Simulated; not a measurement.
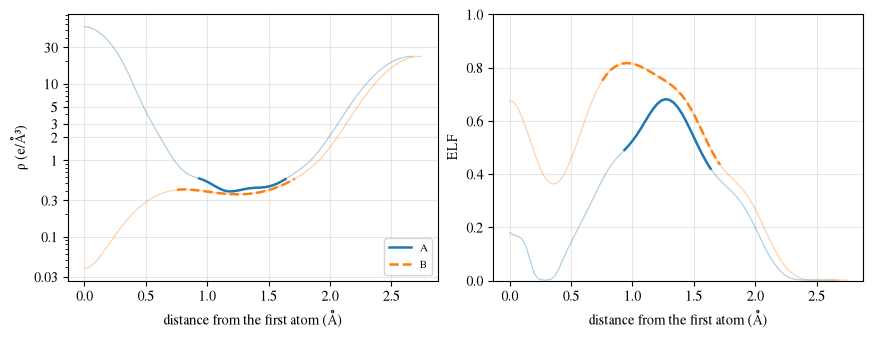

*SiGe2Sb4. Valence electron density and ELF along straight lines between neighbouring atoms. Thin, pale parts lie inside the atomic spheres.*

Space group R-3m; a cell that goes back to a database of computed crystals (as listed there, or changed since), not necessarily the ambient phase; started from the MgIn2Se4-166 prototype, which need not be the ambient phase.

These are results of an electronic-structure code, DFT, PBEsol, plane waves, PAW, not measurements.

The density is the valence pseudo-density of a PAW calculation; it isn't the true density close to the nuclei.

> Which curve belongs to which contact (Ge–Sb and Si–Sb)? The first atom named is at distance zero.

Curve A: Ge–Sb (2.67 Å): the density is about 0.43 e/Å³ at the midpoint; the ELF peaks at about 0.70 between the atoms. Curve B: Si–Sb (2.74 Å): ρ is about 0.37 e/Å³ halfway; the ELF peaks at about 0.80 in the valence shell of Si, 1.0 Å from its nucleus, and is about 0.70 at the midpoint.

Cost: the PBEsol relaxation behind this (7 atoms in its input) took 45 s on 4 threads of Arm Neoverse V1, with a peak memory of 0.77 GiB. Launch command: `dft run input.yaml --threads 4 --pin off --max-ram 4608MiB --backend cpu --events-out ev --progress --plain --runs-dir out`. The host was shared, and the program was a development build.
